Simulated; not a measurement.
# LiCaGe2: a short molecular-dynamics run

What does LiCaGe2 do over 60 steps of 0.5 fs under a Langevin thermostat at 100 K? The cell is a randomly packed cell of 16 atoms, taken as it stands, without a relaxation.

Method: DFT PBE, plane waves, PAW, scalar-relativistic, no spin polarisation.

## (1) Starting point

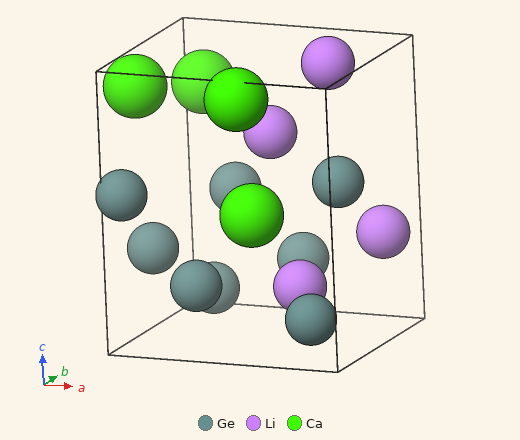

Start, viewed slightly off an axis; germanium teal, lithium purple, calcium green. Each atom of the cell is drawn once.

Coordinates:

```xyz
16
Lattice="6.7473 -1.2455 0.3830 0.7412 6.6055 -0.5125 -0.1854 -0.2900 8.1632" Properties=species:S:1:pos:R:3 pbc="T T T"
Ge    2.3130    0.0028    1.9559
Ge    2.3737    4.1247    3.4398
Ge    4.2806    4.0048    1.6140
Ge    6.5545    5.4685    1.0916
Li    4.8659    1.3830    1.6780
Li    5.3591    2.7313    7.6609
Li    3.6763    2.9194    5.5087
Li    6.6949    3.3674    2.7365
Ge    1.8519    3.6825    0.6941
Ge    5.8853    1.6720    4.6425
Ge    0.6023    1.9802    2.2763
Ge    0.2396    0.0202    4.3836
Ca    4.0598   -0.6667    4.3005
Ca    3.6744   -0.7506    7.6045
Ca    0.2845    1.4483    7.0404
Ca    1.3478    4.7411    6.1961
```

## (2) Dynamics

input.yaml reads:

```yaml
crystal:
  lattice:
    - [6.747313, -1.245466, 0.382962]
    - [0.741198, 6.605515, -0.512543]
    - [-0.185391, -0.290043, 8.163226]
  atoms:
    - { symbol: Ge, position: [0.340863, 0.074717, 0.228301] }
    - { symbol: Ge, position: [0.287484, 0.698481, 0.451748] }
    - { symbol: Ge, position: [0.561108, 0.721595, 0.216694] }
    - { symbol: Ge, position: [0.866066, 0.99801, 0.155759] }
    - { symbol: Li, position: [0.68832, 0.347718, 0.195096] }
    - { symbol: Li, position: [0.754507, 0.597048, 0.940557] }
    - { symbol: Li, position: [0.501474, 0.566683, 0.686875] }
    - { symbol: Li, position: [0.924687, 0.69887, 0.335728] }
    - { symbol: Ge, position: [0.211401, 0.602313, 0.112924] }
    - { symbol: Ge, position: [0.839664, 0.435885, 0.556688] }
    - { symbol: Ge, position: [0.061771, 0.324443, 0.296324] }
    - { symbol: Ge, position: [0.046382, 0.035384, 0.537035] }
    - { symbol: Ca, position: [0.611454, 0.036336, 0.500411] }
    - { symbol: Ca, position: [0.565886, 0.032895, 0.907071] }
    - { symbol: Ca, position: [0.037177, 0.264785, 0.87733] }
    - { symbol: Ca, position: [0.136247, 0.778634, 0.801521] }
kpoints:
  mp_grid: { grid: [2, 2, 2] }
magnetization:
  spin_polarized: false
scf:
  occupations: { method: fermi_dirac, width: 0.05 }
  mixing: { algorithm: anderson, beta: 0.2, ndim: 8 }
hamiltonian:
  pseudopotentials: { kind: paw }
  xc: pbe
basis:
  ecutwfc: 420
md:
  timestep: 0.5
  n_steps: 60
  ensemble: nvt_langevin
  temperature: 100.0
  initial_velocities: maxwell_boltzmann
  seed: 956798
```

Started as:

```bash
> dft run input.yaml --threads 2 --pin off --max-ram 2560MiB --backend cpu --events-out ev --progress --plain --runs-dir out
```

Output, cut to the lines that bear on the results:

```text
Warning: md: disabling space-group detection — thermal motion breaks the input geometry's symmetry, so no spatial operation reduces the k-mesh or symmetrises the density; time reversal is kept, so that k and −k are solved as one point where they differ and the mesh holds both, and exact [...]
Warning: RAYON_NUM_THREADS=2 ignored (pool sized by the plan → 2); use --threads N
[...]
Pseudopotentials: kind: paw
Pseudopotential: Ge, paw, valence charge 14, recommended cutoff 420 eV (normal), Ge.paw
Pseudopotential: Li, paw, valence charge 3, recommended cutoff 420 eV (normal), Li.paw
Pseudopotential: Ca, paw, valence charge 10, recommended cutoff 420 eV (normal), Ca.paw
Functional definition: PBE
[...]
Crystal: 16 atoms, lattice volume = 370.632 Å³
Basis set: ecut = 420 eV, 7265 PW (Γ), exchange–correlation on 96×90×120 points (8 copies of the dense FFT grid, shifted against one another)
Bands: 99, of which v1, the nominal top of the filled ones, is band 82 counted from 1 (81 counted from 0)
Symmetry: 1 space group operations
k-points: 8
[...]
SCF iter   1: F=—  HF=-42446.522725 eV  |F-HF|=—  |Δ(HF+E_count)|=         —  Δρ=3.05e-3  dr2=1.22e-1  ethr=1.77e-3  ⟨swp⟩=8.0  Hψ=3662  notcnv=0  defer=7
[...]
md step     0: t =     0.00 fs  T =    93.8 K  F+E_penalty+E_count = -42446.51198053 eV  E_kin = 0.193890 eV  (13 SCF iters)
[...]
md step     1: t =     0.50 fs  T =    97.2 K  F+E_penalty+E_count = -42446.51426511 eV  E_kin = 0.201002 eV  (8 SCF iters)
[...]
SCF iter   1: F=—  HF=-42446.517257 eV  |F-HF|=—  |Δ(HF+E_count)|=         —  Δρ=1.17e-4  dr2=1.53e-4  ethr=8.75e-8  ⟨swp⟩=2.0  Hψ=3269  notcnv=0
[...]
```

## (3) The log goes on

Output, continued, cut to the lines that bear on the results:

```text
SCF iter   2: F=—  HF=-42446.517264 eV  |F-HF|=—  |Δ(HF+E_count)|=   7.19e-6  Δρ=9.72e-5  dr2=1.09e-4  ethr=8.75e-8  ⟨swp⟩=1.0  Hψ=792  notcnv=0  κ⁻¹=1.0e0(r=1)
[...]
md step     2: t =     1.00 fs  T =    98.7 K  F+E_penalty+E_count = -42446.51706496 eV  E_kin = 0.204222 eV  (8 SCF iters)
[...]
md step    16: t =     8.00 fs  T =   117.0 K  F+E_penalty+E_count = -42446.59263942 eV  E_kin = 0.241989 eV  (5 SCF iters)
[...]
md step    30: t =    15.00 fs  T =   182.9 K  F+E_penalty+E_count = -42446.72910226 eV  E_kin = 0.378352 eV  (9 SCF iters)
[...]
md step    44: t =    22.00 fs  T =   238.5 K  F+E_penalty+E_count = -42446.89935646 eV  E_kin = 0.493264 eV  (5 SCF iters)
[...]
md step    58: t =    29.00 fs  T =   330.9 K  F+E_penalty+E_count = -42447.07115987 eV  E_kin = 0.684359 eV  (5 SCF iters)
[...]
SCF converged after 9 iterations
Stability not checked: this state was not tested for a lower state beside it, because the mixer in use, unlike msr1, does not test its closes by its own steps (another_mixer; see scf.mixing.algorithm and scf.lower_state_search)
Free energy (F): -42447.094245 eV
[...]
E sigma→0 (E₀):  -42447.062205 eV
Entropy (-TS):   -0.064079 eV (-4.005 meV/atom)
Fermi energy:    6.984304 eV
[...]
--- Forces (eV/Å), atoms counted from 1 ---
  atom   1  Ge    -0.35669347    -0.05624930    -0.43880935
  atom   2  Ge    -0.13135363     0.09466468    -0.36332253
  atom   3  Ge     0.10484515    -0.09227858    -0.05336838
  atom   4  Ge    -0.02845745    -0.19593228    -0.30279514
  atom   5  Li    -0.08300942    -0.03570291     0.41016556
  atom   6  Li    -0.16895685    -0.07658346    -0.12363050
  atom   7  Li    -0.17451758     0.02861941    -0.13542915
  atom   8  Li     0.03700314    -0.16192842     0.05117444
[...]
--- MD trajectory: 60 steps, t = 0.0 → 30.0 fs ---
  final state: T = 328.4 K   F+E_penalty+E_count = -42447.09424451 eV   E_kin = 0.679267 eV
```

It took 5.3 min on 2 threads of Arm Neoverse V2, shared host; peak memory 0.98 GiB.

## (4) What the atoms did

One step in 4; energies are changes from step 0; msd is the mean square displacement from the start, the centre of mass held:

| time (fs) | T (K) | potential energy change (meV/atom) | msd Li (Å²) | msd Ca (Å²) | msd Ge (Å²) |
| --- | --- | --- | --- | --- | --- |
| 0.0 | 94 | 0.0 | 0.000 | 0.000 | 0.000 |
| 2.0 | 102 | -0.7 | 0.000 | 0.000 | 0.000 |
| 4.0 | 105 | -1.8 | 0.001 | 0.000 | 0.000 |
| 6.0 | 103 | -3.2 | 0.002 | 0.000 | 0.000 |
| 8.0 | 117 | -5.0 | 0.003 | 0.000 | 0.000 |
| 10.0 | 135 | -7.2 | 0.006 | 0.001 | 0.000 |
| 12.0 | 143 | -9.6 | 0.008 | 0.001 | 0.000 |
| 14.0 | 171 | -12.2 | 0.011 | 0.001 | 0.001 |
| 16.0 | 197 | -15.1 | 0.015 | 0.002 | 0.001 |
| 18.0 | 221 | -18.1 | 0.019 | 0.002 | 0.001 |
| 20.0 | 224 | -21.1 | 0.025 | 0.003 | 0.001 |
| 22.0 | 239 | -24.2 | 0.031 | 0.003 | 0.002 |
| 24.0 | 267 | -27.3 | 0.039 | 0.004 | 0.002 |
| 26.0 | 294 | -30.4 | 0.048 | 0.005 | 0.003 |
| 28.0 | 324 | -33.4 | 0.059 | 0.006 | 0.004 |
| 30.0 | 328 | -36.4 | 0.072 | 0.007 | 0.004 |

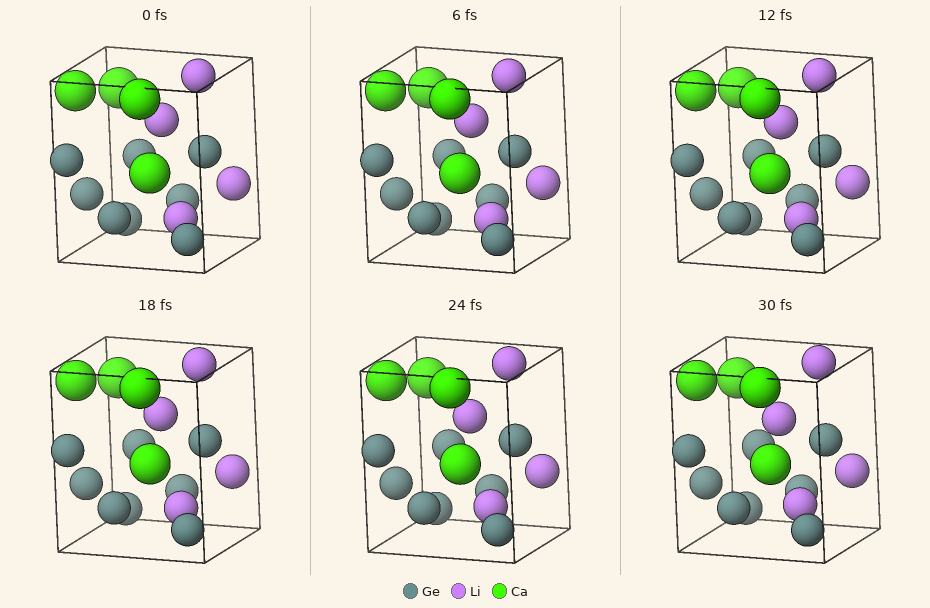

The system at six times, viewed slightly off an axis. Each atom of the cell is drawn once. Atoms are followed across the cell's faces.

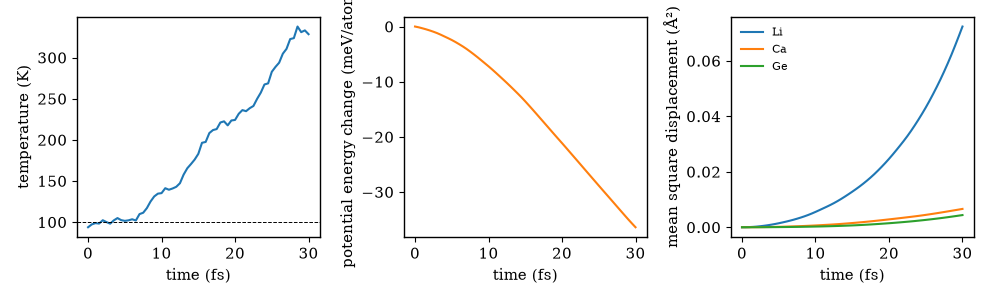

Traces against time; each panel has its own scale. The dashed line is the set temperature.

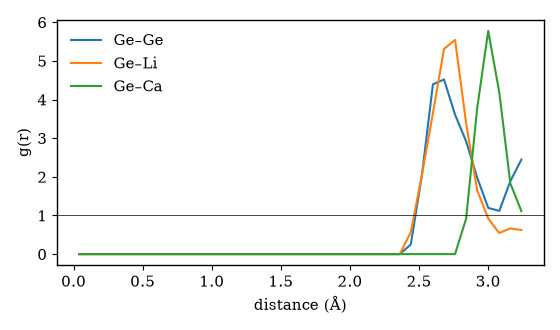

Pair distribution functions over the second half of the run, in bins of 0.08 Å, lightly smoothed, out to 3.3 Å.

Main peaks of g(r), and, where a minimum follows, the mean number of second-named atoms round a first-named one up to the next minimum:

| pair | peak (Å) | height | minimum (Å) | neighbours |
| --- | --- | --- | --- | --- |
| Ge–Ge | 2.68 | 4.5 | - | - |
| Ge–Li | 2.76 | 5.5 | - | - |

## (5) Frames from the trajectory

Extended XYZ, with forces in eV/Å:

```xyz
16
Lattice="6.747 -1.245 0.383 0.741 6.606 -0.513 -0.185 -0.290 8.163" Properties=species:S:1:pos:R:3:forces:R:3 pbc="T T T" time_fs=5.0 T=102 dE=-0.0391
Ge    2.313    0.008    1.956   -0.403   -0.034   -0.569
Ge    2.370    4.125    3.437   -0.227    0.136   -0.348
Ge    4.272    4.006    1.609    0.011   -0.311   -0.345
Ge    6.558    5.470    1.090   -0.048   -0.338   -0.431
Li    4.883    1.397    1.645   -0.186    0.131    0.621
Li    5.375    2.752    7.656   -0.235    0.222    0.162
Li    3.674    2.882    5.494    0.097   -0.438   -0.417
Li    6.667    3.394    2.754   -0.052    0.113    0.101
Ge    1.850    3.689    0.698    0.414    0.301    0.043
Ge    5.886    1.674    4.651    0.371   -0.099    0.752
Ge    0.596    1.975    2.279    0.119   -0.170    0.768
Ge    0.248    0.019    4.381    0.577    0.040   -0.178
Ca    4.062   -0.670    4.292   -0.053    0.316   -0.217
Ca    3.681   -0.752    7.612   -0.096    0.166    0.372
Ca    0.292    1.443    7.043    0.407   -0.132    0.079
Ca    1.341    4.726    6.204   -0.696    0.097   -0.392
16
Lattice="6.747 -1.245 0.383 0.741 6.606 -0.513 -0.185 -0.290 8.163" Properties=species:S:1:pos:R:3:forces:R:3 pbc="T T T" time_fs=10.0 T=135 dE=-0.1154
Ge    2.311    0.013    1.955   -0.389   -0.035   -0.560
Ge    2.365    4.126    3.433   -0.239    0.130   -0.352
Ge    4.265    4.007    1.603    0.020   -0.281   -0.339
Ge    6.560    5.468    1.088   -0.053   -0.324   -0.425
Li    4.886    1.413    1.642   -0.178    0.092    0.622
Li    5.385    2.773    7.664   -0.251    0.187    0.144
Li    3.676    2.830    5.463    0.047   -0.357   -0.374
Li    6.640    3.419    2.769    0.014    0.020    0.088
Ge    1.851    3.695    0.701    0.333    0.279    0.103
Ge    5.888    1.674    4.661    0.418   -0.114    0.730
Ge    0.590    1.969    2.284    0.109   -0.100    0.763
Ge    0.259    0.018    4.378    0.574    0.038   -0.149
Ca    4.067   -0.669    4.282   -0.051    0.317   -0.176
Ca    3.684   -0.752    7.624   -0.124    0.150    0.293
Ca    0.302    1.435    7.048    0.386   -0.126    0.085
Ca    1.335    4.712    6.211   -0.616    0.126   -0.453
16
Lattice="6.747 -1.245 0.383 0.741 6.606 -0.513 -0.185 -0.290 8.163" Properties=species:S:1:pos:R:3:forces:R:3 pbc="T T T" time_fs=15.0 T=183 dE=-0.2171
Ge    2.308    0.016    1.953   -0.381   -0.034   -0.545
Ge    2.357    4.130    3.427   -0.227    0.118   -0.354
Ge    4.257    4.007    1.596    0.042   -0.232   -0.305
Ge    6.561    5.466    1.086   -0.056   -0.298   -0.404
Li    4.878    1.432    1.659   -0.158    0.030    0.604
Li    5.387    2.790    7.682   -0.255    0.143    0.102
Li    3.680    2.770    5.415   -0.018   -0.257   -0.317
Li    6.625    3.438    2.783    0.039   -0.042    0.077
Ge    1.851    3.702    0.705    0.248    0.246    0.137
Ge    5.892    1.674    4.674    0.476   -0.131    0.705
Ge    0.586    1.965    2.292    0.089   -0.048    0.747
Ge    0.274    0.015    4.375    0.560    0.044   -0.127
Ca    4.071   -0.665    4.271   -0.038    0.288   -0.136
Ca    3.686   -0.751    7.638   -0.138    0.139    0.219
Ca    0.312    1.425    7.052    0.363   -0.101    0.100
Ca    1.330    4.696    6.216   -0.547    0.134   -0.503
16
Lattice="6.747 -1.245 0.383 0.741 6.606 -0.513 -0.185 -0.290 8.163" Properties=species:S:1:pos:R:3:forces:R:3 pbc="T T T" time_fs=20.0 T=224 dE=-0.3382
Ge    2.302    0.018    1.948   -0.377   -0.033   -0.518
Ge    2.350    4.131    3.421   -0.197    0.103   -0.352
Ge    4.248    4.006    1.587    0.069   -0.181   -0.243
Ge    6.563    5.461    1.083   -0.053   -0.269   -0.379
Li    4.863    1.444    1.697   -0.135   -0.014    0.563
Li    5.381    2.805    7.713   -0.237    0.085    0.040
Li    3.678    2.703    5.361   -0.081   -0.156   -0.257
Li    6.617    3.453    2.796    0.041   -0.087    0.064
Ge    1.853    3.711    0.709    0.159    0.216    0.160
Ge    5.900    1.673    4.688    0.517   -0.140    0.688
Ge    0.580    1.961    2.304    0.082   -0.011    0.709
Ge    0.293    0.011    4.372    0.543    0.057   -0.103
Ca    4.076   -0.659    4.259   -0.027    0.237   -0.103
Ca    3.688   -0.749    7.650   -0.141    0.137    0.152
Ca    0.326    1.415    7.060    0.329   -0.080    0.116
Ca    1.323    4.682    6.217   -0.493    0.137   -0.538
16
Lattice="6.747 -1.245 0.383 0.741 6.606 -0.513 -0.185 -0.290 8.163" Properties=species:S:1:pos:R:3:forces:R:3 pbc="T T T" time_fs=25.0 T=283 dE=-0.4615
Ge    2.293    0.019    1.941   -0.369   -0.043   -0.481
Ge    2.342    4.133    3.412   -0.166    0.097   -0.352
Ge    4.241    4.003    1.578    0.089   -0.135   -0.165
Ge    6.565    5.457    1.080   -0.042   -0.238   -0.344
Li    4.845    1.450    1.754   -0.109   -0.038    0.500
Li    5.371    2.819    7.747   -0.211    0.013   -0.034
Li    3.668    2.639    5.294   -0.133   -0.063   -0.195
Li    6.610    3.465    2.808    0.041   -0.121    0.055
Ge    1.854    3.721    0.716    0.075    0.192    0.163
Ge    5.910    1.674    4.704    0.541   -0.147    0.679
Ge    0.578    1.956    2.317    0.070    0.023    0.662
Ge    0.313    0.008    4.367    0.526    0.064   -0.072
Ca    4.083   -0.653    4.250   -0.025    0.168   -0.078
Ca    3.691   -0.747    7.663   -0.145    0.144    0.092
Ca    0.340    1.407    7.064    0.299   -0.061    0.138
Ca    1.315    4.669    6.216   -0.442    0.142   -0.567
16
Lattice="6.747 -1.245 0.383 0.741 6.606 -0.513 -0.185 -0.290 8.163" Properties=species:S:1:pos:R:3:forces:R:3 pbc="T T T" time_fs=30.0 T=328 dE=-0.5823
Ge    2.282    0.022    1.934   -0.357   -0.056   -0.439
Ge    2.335    4.135    3.405   -0.131    0.095   -0.363
Ge    4.235    3.999    1.567    0.105   -0.092   -0.053
Ge    6.567    5.450    1.075   -0.028   -0.196   -0.303
Li    4.827    1.450    1.827   -0.083   -0.036    0.410
Li    5.355    2.833    7.781   -0.169   -0.077   -0.124
Li    3.649    2.571    5.213   -0.175    0.029   -0.135
Li    6.605    3.479    2.818    0.037   -0.162    0.051
Ge    1.857    3.732    0.723   -0.015    0.173    0.153
Ge    5.923    1.674    4.723    0.541   -0.139    0.674
Ge    0.575    1.952    2.333    0.059    0.057    0.605
Ge    0.332    0.005    4.364    0.513    0.073   -0.032
Ca    4.092   -0.643    4.240   -0.030    0.066   -0.058
Ca    3.692   -0.744    7.676   -0.140    0.161    0.041
Ca    0.357    1.399    7.070    0.266   -0.036    0.161
Ca    1.304    4.658    6.215   -0.393    0.140   -0.587
```

## (6) What came out

```
                             quantity                            value
                               length               60 steps of 0.5 fs
     temperature, first and last step                     94 and 328 K
             temperature, second half    mean 258 K, from 183 to 338 K
        potential energy, second half      -25 meV/atom from the start
mean square displacement, second half  Li 0.036, Ca 0.004, Ge 0.002 Å²
```

**Reading.** Against a set 100 K the second half averages 258 K, going from 183 to 328 K over that half; the potential energy of that half lies 25 meV/atom under the start, and the run is not yet in equilibrium. Over the second half Li atoms stand 0.2 Å (root mean square) from where they began, and the farthest move is 0.5 Å. Settings off the usual here: scf.mixing.algorithm, scf.mixing.beta, scf.mixing.ndim. 30 fs on 16 atoms is far too short and small for converged averages. The k-mesh is coarse for this cell.
